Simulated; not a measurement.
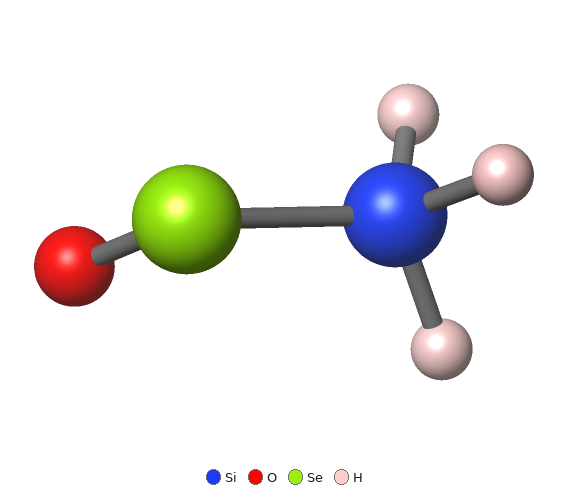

A ball-and-stick model of a molecule.

The species has charge −1 and is a spin singlet. The computed structure is the end point of a PBE0-D4/def2-TZVPD optimisation. No frequency run is at hand to confirm it as a minimum.

Identify the structure.

It has 6 atoms: 3 hydrogen, 1 oxygen, 1 selenium and 1 silicon (H₃OSeSi⁻). This geometry has Cs symmetry. Coordination: 1 Si tetrahedral; 1 Se bent.

Run time: the PBE0-D4/def2-TZVPD run behind this (6 atoms in its input) took 35 s on 2 threads of Arm Neoverse V1. The host was shared with other jobs. The program was a development build.
